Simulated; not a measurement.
# Calculations on Si₂H₆

## 1. Relaxation

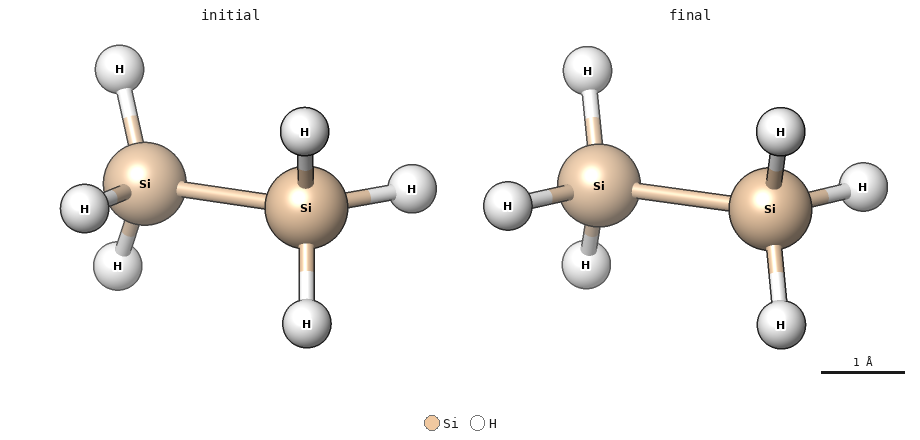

The structure of Si$_{2}$H$_{6}$ before (left) and after (right) a relaxation, at one scale.

Style: ball-and-stick. Shown at a tilt.

The run was meant to prepare an end point of a later path (reaction) calculation, from a guessed geometry; whether the relaxed structure still is that end point isn't judged here.

Level of theory: RKS PBE0-D4/6-31G*. (no spin polarisation; force threshold 0.03 eV/Å; at most 50 steps)

What changed between the two?

Answer. The largest move after the best rigid fit is that of an H atom, 0.48 Å. Largest moves by element: H 0.48 Å, Si 0.11 Å. Near-neighbour distances that change, for instance: Si–Si 2.243 → 2.338 Å, H–Si 1.466 → 1.490 Å. Bond angles that change, for instance: H–Si–Si 90.2° → 109.9°, Si–Si–H 119.2° → 111.1°, Si–Si–H 116.4° → 110.8°. Over 3 geometry steps the energy falls by 5.12 kcal/mol. Largest force component: 1.3 eV/Å at the start, 0.015 eV/Å at the end.

## 2. Relaxation

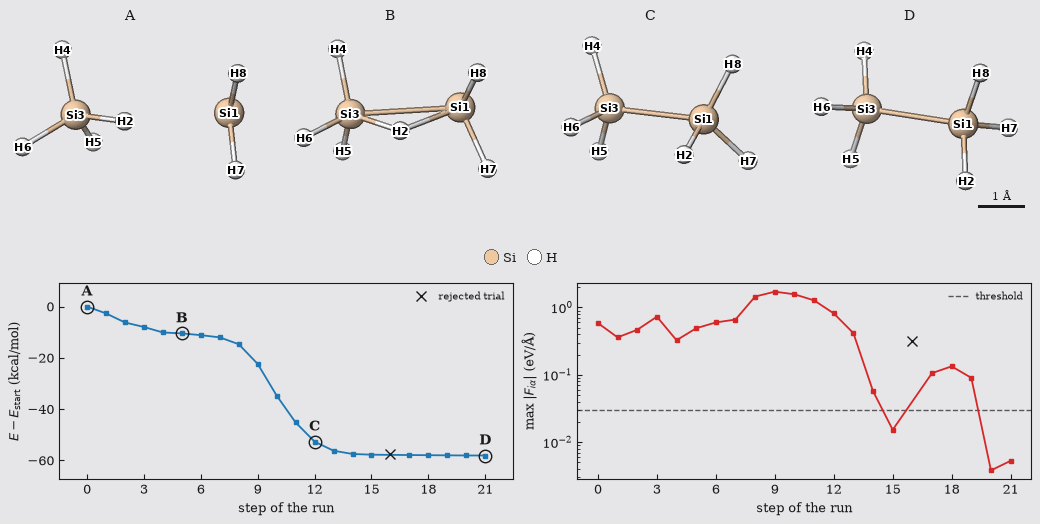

Frames of a relaxation of Si2H6, marked on the history of the run. A ball-and-stick model, seen at a tilt.

The run was meant to prepare an end point of a later path (reaction) calculation, from a guessed geometry; whether the relaxed structure still is that end point isn't judged here.

All numbers below come from an electronic-structure code, RKS PBE0-D4/6-31G*.

Input file:
```yaml
crystal:
  periodic: [false, false, false]
  atoms:
    - { symbol: Si, position_ang: [-0.443679, -0.056925, -1.006943] }
    - { symbol: H, position_ang: [1.109632, 0.004751, 1.138227] }
    - { symbol: Si, position_ang: [2.51931, 0.008618, 0.698499] }
    - { symbol: H, position_ang: [2.964429, -1.396238, 0.513032] }
    - { symbol: H, position_ang: [2.671687, 0.77257, -0.566075] }
    - { symbol: H, position_ang: [3.303129, 0.665026, 1.777846] }
    - { symbol: H, position_ang: [-1.013522, 1.090649, -0.172626] }
    - { symbol: H, position_ang: [-1.074185, -1.088451, -0.06986] }
basis:
  gaussian: { orbitals: "6-31G*" }
hamiltonian:
  xc: pbe0
  dispersion: d4
relax:
  f_tol: 0.03
  max_steps: 50
```

Run as
```bash
dft run input.yaml --threads 1 --pin off --max-ram 2048MiB --backend cpu --events-out ev --progress --plain --runs-dir out
```

Describe the path.

Answer. The largest move after the best rigid fit is that of H2, 1.94 Å. Largest moves by element: H 1.94 Å, Si 1.37 Å. Among the contacts that change: H2–Si3 1.477 → 3.182 Å, Si1–H2 2.649 → 1.491 Å, Si1–Si3 3.419 → 2.337 Å, Si1–H7 1.529 → 1.491 Å. New bonds form, among them: Si1–H2 (2.65 → 1.49 Å), Si1–Si3 (3.42 → 2.34 Å). Bonds break, among them: H2–Si3 (1.48 → 3.18 Å). Among the angles between lasting bonds that change: H7–Si1–H8 91.0° → 108.4°, H4–Si3–H6 110.5° → 108.4°, H4–Si3–H5 110.5° → 108.4°. After 20 accepted moves (21 points after the start) the energy has fallen by 58.1 kcal/mol. Largest force component: 0.59 eV/Å at the start, 0.0053 eV/Å at the end. The line search rejected the trial step at point 16 of the run, counted from 0. The forces were under the threshold at step 15 (counted from 0), but the run went on from there. From step 0 to 5: Si1 moves most (0.69 Å), energy −10.5 kcal/mol. From step 5 to 12: H2 moves most (1.06 Å), energy −42.2 kcal/mol. From step 12 to 21: H atoms move most (0.66 Å), energy −5.40 kcal/mol.

```
step  E − E(0), kcal/mol  largest force component, eV/Å      note
   0                0.00                         0.5862          
   1               -2.66                         0.3594          
   2               -6.20                         0.4653          
   3               -7.96                         0.7288          
   4              -10.09                         0.3258          
   5              -10.46                         0.4908          
   6              -11.13                         0.5985          
   7              -12.01                         0.6609          
   8              -14.67                         1.4500          
   9              -22.36                         1.7123          
  10              -34.70                         1.5673          
  11              -45.18                         1.2713          
  12              -52.65                         0.8162          
  13              -56.19                         0.4153          
  14              -57.45                         0.0571          
  15              -57.74                         0.0153          
  16              -57.63                         0.3205  rejected
  17              -57.88                         0.1059          
  18              -57.93                         0.1336          
  19              -57.99                         0.0901          
  20              -58.04                         0.0038          
  21              -58.05                         0.0053
```

Limits of the set-up: the start holds two separate molecules, 2.6 Å apart at their closest, whose relative position is a soft coordinate.

## 3. Path

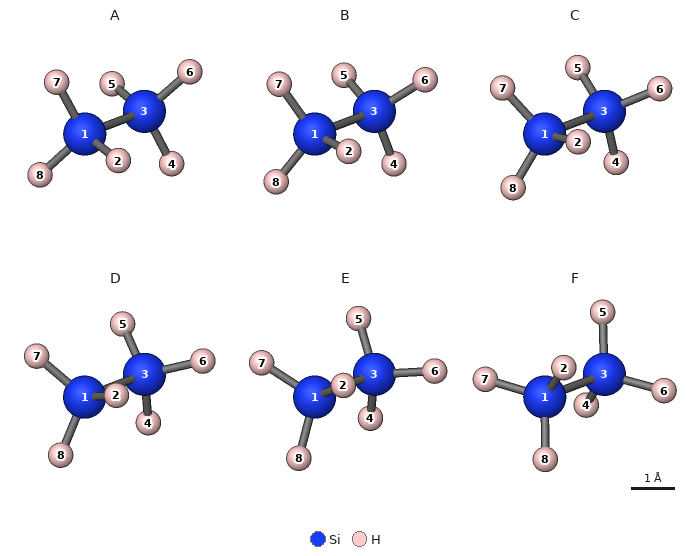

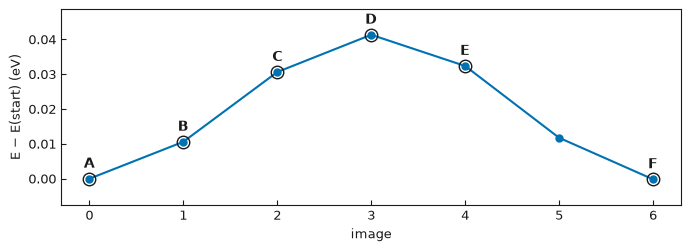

NEB run on Si$_{2}$H$_{6}$. Images are numbered from 0 (start) to 6 (end). Frames A to F are images 0, 1, 2, 3, 4, 6. Style: ball-and-stick. Shown from a free direction.

Computed with an electronic-structure code, RKS PBE0-D4/6-31G*. Set-up: 5 movable images; climbing image; force threshold 0.05 eV/Å; iteration limit 60; starting path through a guess of the saddle point.

Q: Describe the mechanism and the energy profile.

A: No bond forms or breaks between the ends. The barrier is about 0.041 eV in both directions, with image 3 at the top; the ends have the same energy. The band converged in 9 iterations. The largest component of the band force went from 3.2 to 0.028 eV/Å. The climbing image converged on the top of the path. Its vibrational analysis gives one imaginary mode (125i cm⁻¹), as a transition state must have.

The run took 74 s on 1 thread of Arm Neoverse V2, with other jobs on the host, peak memory 0.099 GiB.
